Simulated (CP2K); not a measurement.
# C2H8AlP (AlMe2(PH2)): a chain of runs

Aim: a geometry optimisation (singlet C2H8AlP, GFN1-xTB), then energy and gradient (triplet C2H8AlP, GFN1-xTB), then a structure relaxation (triplet C2H8AlP, GFN1-xTB), then energy and forces (singlet C2H8AlP, GFN1-xTB) of C2H8AlP. 

The calculation is run with CP2K 2026.2.

6 further runs of the same task are left out: 3 that didn't finish, 3 set aside as unsound or not needed.

**1. The structure to begin with**

C2H8AlP has 12 atoms, charge 0, and is taken as a singlet. As SMILES, `[CH3][Al]([CH3])[PH2]`. The shape comes from GFN2-xTB, which is rough for such elements, and wasn't checked as a minimum. The run starts from this shape.

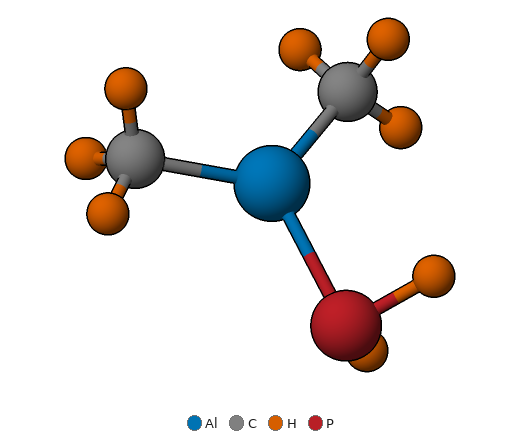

The structure, seen from a chosen angle (aluminium blue, carbon grey, hydrogen orange, phosphorus red).

**2. A structure relaxation at GFN1-xTB (run 1)**

File calc.inp:

```
&FORCE_EVAL
    METHOD Quickstep
    &DFT
        # Quickstep
        &QS
            METHOD XTB
            EPS_DEFAULT 1.0E-10
            &XTB
                GFN_TYPE TBLITE
                &TBLITE
                    METHOD GFN1
                &END TBLITE
                CHECK_ATOMIC_CHARGES F
            &END XTB
        &END QS
        &POISSON
            PERIODIC NONE
            POISSON_SOLVER ANALYTIC
        &END POISSON
        &SCF
            SCF_GUESS ATOMIC
            EPS_SCF 1.0E-07
            MAX_SCF 150
            ADDED_MOS 4
            &DIAGONALIZATION
                ALGORITHM STANDARD
            &END DIAGONALIZATION
            &MIXING
                METHOD DIRECT_P_MIXING
                ALPHA 0.4
            &END MIXING
            &SMEAR ON
                METHOD FERMI_DIRAC
                ELECTRONIC_TEMPERATURE [K] 300
            &END SMEAR
        &END SCF
        &PRINT
            &MOMENTS
                PERIODIC F
                REFERENCE COM
                MAX_MOMENT 1
            &END MOMENTS
            &MULLIKEN OFF
            &END MULLIKEN
            &HIRSHFELD OFF
            &END HIRSHFELD
        &END PRINT
    &END DFT
    &SUBSYS
        # box in angstrom
        &CELL
            ABC 16.5 17 14.2
            PERIODIC NONE
        &END CELL
        &COORD
            UNIT bohr
            Al    -0.4082186    -0.0998153     0.0637216
            C      3.3652054    -0.2309434     0.0338261
            H      4.1619706    -0.3157354     1.9452085
            H      4.1672807     1.4606260    -0.8488083
            H      4.1342672    -1.8654620    -0.9825064
            C     -2.3249112     3.1382304     0.0625121
            H     -2.0409231     4.2295661    -1.6725777
            H     -1.7632279     4.3838623     1.6167174
            H     -4.3670437     2.8324727     0.2461935
            P     -2.6822017    -3.8949523     0.0791228
            H     -1.4319211    -4.6409595    -2.1228049
            H     -0.8102957    -4.9968516     1.5793764
        &END COORD
        &TOPOLOGY
            &CENTER_COORDINATES
            &END CENTER_COORDINATES
        &END TOPOLOGY
    &END SUBSYS
&END FORCE_EVAL

# ionic moves
&MOTION
    &GEO_OPT
        OPTIMIZER BFGS
        MAX_ITER 100
        MAX_FORCE 4.5E-04
        RMS_FORCE 3.0E-04
    &END GEO_OPT
    &PRINT
        &TRAJECTORY
            &EACH
                GEO_OPT 1
            &END EACH
        &END TRAJECTORY
        &FORCES ON
            &EACH
                GEO_OPT 1
            &END EACH
        &END FORCES
        &RESTART OFF
        &END RESTART
        &RESTART_HISTORY OFF
        &END RESTART_HISTORY
    &END PRINT
&END MOTION

&GLOBAL
    PROJECT calc
    RUN_TYPE GEO_OPT
    PRINT_LEVEL LOW
&END GLOBAL
```

Started as:

```console
$ OMP_NUM_THREADS=1 cp2k.psmp -i calc.inp > calc.out 2>&1
```

Standard output:

```text
CP2K| version string:                                       CP2K version 2026.2
[...]
 GLOBAL| Method name                                                        CP2K
[...]
 GLOBAL| Run type                                                        GEO_OPT
[...]
                             - Atoms:                                         12
[...]
                             - Spherical basis functions:                     42
[...]
 Number of electrons:                                                         24
[...]
  *** SCF run converged in    12 steps ***
[...]
 ENERGY| Total FORCE_EVAL ( QS ) energy [hartree]            -12.443274649365524
[...]
 OPT| Step number                                                              0
[...]
 OPT| Total energy [hartree]                                      -12.4432746494
[...]
 OPT| Step number                                                             93
[...]
 OPT| Total energy [hartree]                                      -12.4462881443
[...]
 OPT| Step number                                                             94
[...]
 OPT| Total energy [hartree]                                      -12.4462882817
[...]
 ***                    GEOMETRY OPTIMIZATION COMPLETED                      ***
[...]
  *** SCF run converged in     1 steps ***
[...]
  Fermi energy:                                                -0.25289026752659
[...]
 TB_DIPOLE| Moment [Debye]         -0.34744565      -0.94155961      -0.27670499
 TB_DIPOLE| Derivative [a.u.]       0.00000000       0.00000000       0.00000000
 ENERGY| Total FORCE_EVAL ( QS ) energy [hartree]            -12.446288281726559
[...]
```

Run time: 3.9 s. Hardware: 1 thread of Intel Xeon 6975P-C (Granite Rapids), shared host; peak memory 0.19 GiB.

Step by step:

```csv
step,energy from the first frame kept (eV),largest force (eV/Å)
1,0.0000,0.1422
5,-0.0093,0.0696
9,-0.0116,0.0724
13,-0.0136,0.0116
17,-0.0140,0.0152
21,-0.0162,0.0734
25,-0.0161,0.0453
29,-0.0190,0.0526
33,0.0000,0.8714
37,-0.0241,0.0417
41,-0.0275,0.0280
45,-0.0208,0.5726
49,-0.0304,0.1793
53,-0.0329,0.0569
57,-0.0349,0.1284
61,-0.0388,0.0776
65,-0.0427,0.0443
69,-0.0458,0.0439
73,-0.0491,0.1297
77,-0.0516,0.0258
81,-0.0530,0.0541
85,-0.0541,0.0324
89,-0.0544,0.0136
93,-0.0544,0.0048
95,-0.0544,0.0035
```

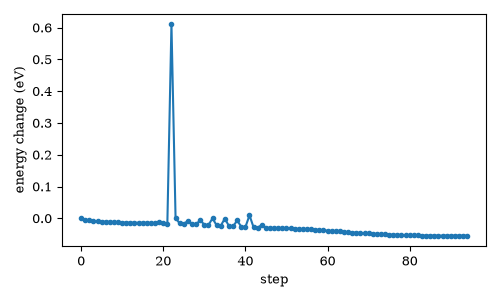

Energy along the run.

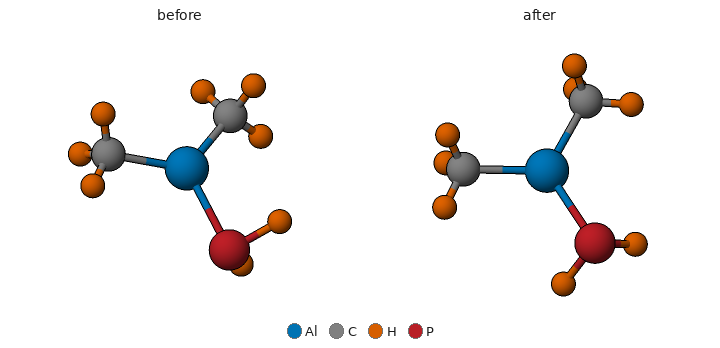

Before and after, at one scale.

After the run. Bond lengths: Al1–C2 2.018 Å, Al1–C6 2.018 Å, Al1–P10 2.294 Å, C2–H3 1.100 Å, C2–H4 1.098 Å, C2–H5 1.097 Å, C6–H7 1.098 Å, C6–H8 1.099 Å, C6–H9 1.097 Å, P10–H11 1.406 Å, P10–H12 1.406 Å. Some angles: C2–Al1–C6 116.7°, C2–Al1–P10 121.3°, C6–Al1–P10 121.5°, Al1–C2–H3 110.3°, Al1–C2–H4 113.4°, Al1–C2–H5 113.2°, Al1–C6–H7 113.2°, Al1–C6–H8 110.6°, Al1–C6–H9 113.1°, Al1–P10–H11 94.3°.

**3. The triplet: energy and forces at GFN1-xTB (run 2)**

File calc.inp:

```
&GLOBAL
    PROJECT calc
    RUN_TYPE ENERGY_FORCE
    PRINT_LEVEL MEDIUM
&END GLOBAL

&FORCE_EVAL
    METHOD Quickstep
    &DFT
        MULTIPLICITY 3
        UKS T
        &QS
            METHOD XTB
            EPS_DEFAULT 1.0E-10
            &XTB
                GFN_TYPE TBLITE
                &TBLITE
                    METHOD GFN1
                &END TBLITE
                CHECK_ATOMIC_CHARGES F
            &END XTB
        &END QS
        &POISSON
            PERIODIC NONE
            POISSON_SOLVER ANALYTIC
        &END POISSON
        &SCF
            SCF_GUESS ATOMIC
            EPS_SCF 1.0E-07
            MAX_SCF 150
            ADDED_MOS 4
            &DIAGONALIZATION
                ALGORITHM STANDARD
            &END DIAGONALIZATION
            &MIXING
                METHOD DIRECT_P_MIXING
                ALPHA 0.4
            &END MIXING
            &SMEAR ON
                METHOD FERMI_DIRAC
                ELECTRONIC_TEMPERATURE [K] 300
            &END SMEAR
        &END SCF
        &PRINT
            &MOMENTS
                PERIODIC F
                REFERENCE COM
                MAX_MOMENT 1
            &END MOMENTS
            &MO ON
                ENERGIES T
                OCCUPATION_NUMBERS T
                NDIGITS 6
                &EACH
                    QS_SCF 0
                &END EACH
                ADD_LAST NUMERIC
            &END MO
            &HIRSHFELD OFF
            &END HIRSHFELD
        &END PRINT
    &END DFT
    &SUBSYS
        &CELL
            ABC 16.6 17.2 14.9
            PERIODIC NONE
        &END CELL
        &COORD
            UNIT bohr
            Al    15.4598438    16.0386366    13.6739883
            C     19.0872524    16.4911391    14.7585815
            H     19.2029169    17.8284529    16.3447005
            H     20.3046631    17.2588725    13.2642560
            H     19.9721167    14.7306173    15.4033428
            C     13.6224536    19.1611067    12.4832889
            H     14.4850304    20.0258662    10.8059264
            H     13.6353283    20.6225888    13.9595524
            H     11.6341877    18.8074048    12.0152151
            P     13.3884658    12.2743457    14.2447480
            H     12.1384951    12.3782012    11.9026762
            H     15.3520349    10.8113461    13.2140044
        &END COORD
        &TOPOLOGY
            &CENTER_COORDINATES
            &END CENTER_COORDINATES
        &END TOPOLOGY
    &END SUBSYS
    &PRINT
        &FORCES ON
        &END FORCES
    &END PRINT
&END FORCE_EVAL
```

Started as:

```console
$ OMP_NUM_THREADS=1 cp2k.psmp -i calc.inp > calc.out 2>&1
```

Standard output:

```text
CP2K| version string:                                       CP2K version 2026.2
[...]
 GLOBAL| Method name                                                        CP2K
[...]
 GLOBAL| Run type                                                   ENERGY_FORCE
[...]
                             - Atoms:                                         12
[...]
                             - Spherical basis functions:                     42
[...]
 Number of electrons:                                                         13
[...]
  *** SCF run converged in    15 steps ***
[...]
  Fermi energy:                                                -0.25289028910437
[...]
 TB_DIPOLE| Moment [Debye]         -0.34744866      -0.94156288      -0.27670476
 TB_DIPOLE| Derivative [a.u.]       0.00000000       0.00000000       0.00000000
[...]
 ENERGY| Total FORCE_EVAL ( QS ) energy [hartree]            -12.446288281736187
 FORCES| Atomic forces [hartree/bohr]
 FORCES|   Atom     x               y               z               |f|
 FORCES|      1 -2.24238793E-05  3.81195089E-06  1.44871725E-05   2.69673784E-05
 FORCES|      2  3.98331999E-05 -1.09862708E-05  5.32359499E-05   6.73902687E-05
 FORCES|      3 -3.99967811E-08  6.73567453E-06 -5.64646035E-05   5.68649485E-05
 FORCES|      4  1.12080559E-05  8.57254861E-06  2.26374871E-05   2.66751744E-05
 FORCES|      5 -1.14424789E-05  1.20732886E-05 -1.40638375E-05   2.17827029E-05
 FORCES|      6  4.36089231E-05 -1.66088711E-05  1.19528943E-05   4.81711995E-05
 FORCES|      7 -5.70360727E-07  2.31109000E-05 -3.08259620E-05   3.85315318E-05
 FORCES|      8 -3.39502877E-06 -5.66781809E-06 -2.68526939E-06   7.13169362E-06
 FORCES|      9 -3.71936778E-05  2.70385142E-06  1.43536349E-05   3.99588202E-05
 FORCES|     10 -3.18166980E-05 -1.43593207E-05 -4.25010007E-06   3.51646942E-05
 FORCES|     11 -9.37142355E-06  5.29692316E-06 -6.81529757E-06   1.27408499E-05
 FORCES|     12  2.16033650E-05 -1.46828564E-05 -1.56206860E-06   2.61673787E-05
 FORCES| Sum     3.14859087E-17  3.04593048E-18  1.10607256E-16
[...]
```

It took 1.1 s on 1 thread of Intel Xeon 6975P-C (Granite Rapids), shared host; peak memory 0.19 GiB.

**4. The triplet: a structure relaxation at GFN1-xTB (run 3)**

File qs.inp:

```
&GLOBAL
  PROJECT qs
  RUN_TYPE GEO_OPT
  PRINT_LEVEL LOW
&END GLOBAL

&MOTION
  &GEO_OPT
    OPTIMIZER BFGS
    MAX_ITER 100
    MAX_FORCE 4.5E-04
    RMS_FORCE 3.0E-04
  &END GEO_OPT
  &PRINT
    &TRAJECTORY
      &EACH
        GEO_OPT 1
      &END EACH
    &END TRAJECTORY
    &FORCES ON
      &EACH
        GEO_OPT 1
      &END EACH
    &END FORCES
    &RESTART OFF
    &END RESTART
    &RESTART_HISTORY OFF
    &END RESTART_HISTORY
  &END PRINT
&END MOTION

&FORCE_EVAL
  METHOD Quickstep
  &DFT
    MULTIPLICITY 3
    SPIN_POLARIZED T
    # Quickstep
    &QS
      METHOD XTB
      EPS_DEFAULT 1.0E-10
      &XTB
        GFN_TYPE TBLITE
        &TBLITE
          METHOD GFN1
        &END TBLITE
        CHECK_ATOMIC_CHARGES F
      &END XTB
    &END QS
    # cluster boundary conditions
    &POISSON
      PERIODIC NONE
      POISSON_SOLVER ANALYTIC
    &END POISSON
    &SCF
      SCF_GUESS ATOMIC
      EPS_SCF 1.0E-07
      MAX_SCF 150
      ADDED_MOS 4
      &DIAGONALIZATION
        ALGORITHM STANDARD
      &END DIAGONALIZATION
      &MIXING
        METHOD DIRECT_P_MIXING
        ALPHA 0.4
      &END MIXING
      &SMEAR ON
        METHOD FERMI_DIRAC
        ELECTRONIC_TEMPERATURE [K] 300
      &END SMEAR
    &END SCF
    &PRINT
      &MOMENTS
        PERIODIC F
        REFERENCE COM
        MAX_MOMENT 1
      &END MOMENTS
      &MULLIKEN OFF
      &END MULLIKEN
      &HIRSHFELD OFF
      &END HIRSHFELD
    &END PRINT
  &END DFT
  &SUBSYS
    # vacuum box
    &CELL
      ABC 16.6 17.2 14.9
      PERIODIC NONE
    &END CELL
    &COORD
      UNIT bohr
      Al    15.4598438    16.0386366    13.6739883
      C     19.0872524    16.4911391    14.7585815
      H     19.2029169    17.8284529    16.3447005
      H     20.3046631    17.2588725    13.2642560
      H     19.9721167    14.7306173    15.4033428
      C     13.6224536    19.1611067    12.4832889
      H     14.4850304    20.0258662    10.8059264
      H     13.6353283    20.6225888    13.9595524
      H     11.6341877    18.8074048    12.0152151
      P     13.3884658    12.2743457    14.2447480
      H     12.1384951    12.3782012    11.9026762
      H     15.3520349    10.8113461    13.2140044
    &END COORD
    &TOPOLOGY
      &CENTER_COORDINATES
      &END CENTER_COORDINATES
    &END TOPOLOGY
  &END SUBSYS
&END FORCE_EVAL
```

Started as:

```console
$ OMP_NUM_THREADS=1 cp2k.psmp -i qs.inp -o qs.out
```

Standard output:

```text
CP2K| version string:                                       CP2K version 2026.2
[...]
 GLOBAL| Method name                                                        CP2K
[...]
 GLOBAL| Run type                                                        GEO_OPT
[...]
                             - Atoms:                                         12
[...]
                             - Spherical basis functions:                     42
[...]
 Number of electrons:                                                         13
[...]
  *** SCF run converged in    15 steps ***
[...]
 ENERGY| Total FORCE_EVAL ( QS ) energy [hartree]            -12.446288281736187
[...]
 OPT| Step number                                                              0
[...]
 OPT| Total energy [hartree]                                      -12.4462882817
[...]
 OPT| Step number                                                              1
[...]
 OPT| Total energy [hartree]                                      -12.4462883296
[...]
 ***                    GEOMETRY OPTIMIZATION COMPLETED                      ***
[...]
  *** SCF run converged in     2 steps ***
[...]
  Fermi energy:                                                -0.25081200617913
[...]
 TB_DIPOLE| Moment [Debye]         -0.34762348      -0.94148782      -0.27658285
 TB_DIPOLE| Derivative [a.u.]       0.00000000       0.00000000       0.00000000
 ENERGY| Total FORCE_EVAL ( QS ) energy [hartree]            -12.446288329575138
[...]
```

It took 1.1 s on 1 thread of Intel Xeon 6975P-C (Granite Rapids), shared host; peak memory 0.19 GiB.

**5. Energy and gradient at GFN1-xTB (run 4)**

File run.inp:

```
&GLOBAL
   PROJECT_NAME run
   RUN_TYPE ENERGY_FORCE
   PRINT_LEVEL MEDIUM
&END GLOBAL
&FORCE_EVAL
   METHOD Quickstep
   &DFT
      &QS
         METHOD XTB
         EPS_DEFAULT 1.0E-10
         &XTB
            GFN_TYPE TBLITE
            &TBLITE
               METHOD GFN1
            &END TBLITE
            CHECK_ATOMIC_CHARGES F
         &END XTB
      &END QS
      &POISSON
         PERIODIC NONE
         POISSON_SOLVER ANALYTIC
      &END POISSON
      &SCF
         SCF_GUESS ATOMIC
         EPS_SCF 1.0E-07
         MAX_SCF 150
         ADDED_MOS 4
         &DIAGONALIZATION
            ALGORITHM STANDARD
         &END DIAGONALIZATION
         &MIXING
            METHOD DIRECT_P_MIXING
            ALPHA 0.4
         &END MIXING
         &SMEAR ON
            METHOD FERMI_DIRAC
            ELECTRONIC_TEMPERATURE [K] 300
         &END SMEAR
      &END SCF
      &PRINT
         &MOMENTS
            PERIODIC F
            REFERENCE COM
            MAX_MOMENT 1
         &END MOMENTS
         &MO ON
            ENERGIES T
            OCCUPATION_NUMBERS T
            NDIGITS 6
            &EACH
               QS_SCF 0
            &END EACH
            ADD_LAST NUMERIC
         &END MO
         &HIRSHFELD OFF
         &END HIRSHFELD
      &END PRINT
   &END DFT
   &SUBSYS
      &CELL
         ABC 16.6 17.2 14.9
         PERIODIC NONE
      &END CELL
      &COORD
         UNIT bohr
         Al    15.1750771    16.5732591    14.1773547
         C     18.8026521    17.0257218    15.2618477
         H     18.9182467    18.3634155    16.8475471
         H     20.0200817    17.7936347    13.7676356
         H     19.6874370    15.2651680    15.9064465
         C     13.3378911    19.6957329    12.9863340
         H     14.2002600    20.5607021    11.3089054
         H     13.3505995    21.1571828    14.4626466
         H     11.3494400    19.3421632    12.5185833
         P     13.1036066    12.8088245    14.7478082
         H     11.8536870    12.9129332    12.4057270
         H     15.0674308    11.3459667    13.7172007
      &END COORD
      &TOPOLOGY
         &CENTER_COORDINATES
         &END CENTER_COORDINATES
      &END TOPOLOGY
   &END SUBSYS
   &PRINT
      &FORCES ON
      &END FORCES
   &END PRINT
&END FORCE_EVAL
```

Started as:

```console
$ OMP_NUM_THREADS=1 cp2k.psmp run.inp > run.out
```

Standard output:

```text
CP2K| version string:                                       CP2K version 2026.2
[...]
 GLOBAL| Method name                                                        CP2K
[...]
 GLOBAL| Run type                                                   ENERGY_FORCE
[...]
                             - Atoms:                                         12
[...]
                             - Spherical basis functions:                     42
[...]
 Number of electrons:                                                         24
[...]
  *** SCF run converged in    12 steps ***
[...]
  Fermi energy:                                                -0.25289944024305
[...]
 TB_DIPOLE| Moment [Debye]         -0.34762136      -0.94148845      -0.27658114
 TB_DIPOLE| Derivative [a.u.]       0.00000000       0.00000000       0.00000000
[...]
 ENERGY| Total FORCE_EVAL ( QS ) energy [hartree]            -12.446288329592957
 FORCES| Atomic forces [hartree/bohr]
 FORCES|   Atom     x               y               z               |f|
 FORCES|      1 -1.39739164E-05 -5.60434089E-06  7.02465087E-06   1.66139910E-05
 FORCES|      2  1.78431618E-05  9.33889604E-06  1.16743885E-05   2.32784181E-05
 FORCES|      3  7.33018876E-07 -3.02216205E-06 -1.64235632E-05   1.67153884E-05
 FORCES|      4  8.45758841E-06 -5.51326042E-06  4.98115044E-06   1.12578285E-05
 FORCES|      5 -1.24315979E-06  1.25826207E-05  6.42610740E-06   1.41831818E-05
 FORCES|      6  9.19189981E-06 -1.06411014E-06  8.67549229E-06   1.26841444E-05
 FORCES|      7 -8.04608348E-06  1.01073263E-05 -1.46801302E-05   1.95551459E-05
 FORCES|      8  1.12709996E-05 -3.71381148E-06 -1.47759269E-06   1.19587252E-05
 FORCES|      9 -1.22078423E-05 -3.58191352E-06  5.93684511E-06   1.40395031E-05
 FORCES|     10 -1.88318557E-05 -2.24212891E-06  3.69146747E-06   1.93207884E-05
 FORCES|     11 -2.78873434E-06  1.20817682E-06 -1.07839024E-05   1.12039851E-05
 FORCES|     12  9.59492356E-06 -8.49529248E-06 -5.04491341E-06   1.37725707E-05
 FORCES| Sum    -1.98019362E-17  1.68485018E-16  5.46539539E-17
[...]
```

Run time: 1.1 s. Hardware: 1 thread of Intel Xeon 6975P-C (Granite Rapids), shared host; peak memory 0.19 GiB.

**6. Summary of results**

| quantity | value |
| --- | --- |
| run 1, GFN1-xTB: total energy at the end | -12.44629 Eh |
| run 1, GFN1-xTB: dipole moment (from atomic charges alone) | 1.04 D |
| run 4, GFN1-xTB: HOMO energy | -10.41 eV |
| run 4, GFN1-xTB: LUMO energy | -5.99 eV |
| run 4, GFN1-xTB: HOMO–LUMO gap | 4.42 eV |
| run 4, GFN1-xTB: largest force on an atom | 0.001 eV/Å |
| triplet, run 2 | no result (the spin typed was ignored) |
| triplet, run 3 | no result (the spin typed was ignored) |

What this shows: The dipole (run 1, GFN1-xTB) comes from point charges on the atoms alone, without atomic dipoles, so it is partial. The optimisation (run 1, GFN1-xTB) took 94 steps and changed the energy by -0.082 eV. The dipole (run 4, GFN1-xTB) comes from point charges on the atoms alone, without atomic dipoles, so it is partial. 2 of the 4 runs ended normally but are set aside, since settings or state are in doubt.
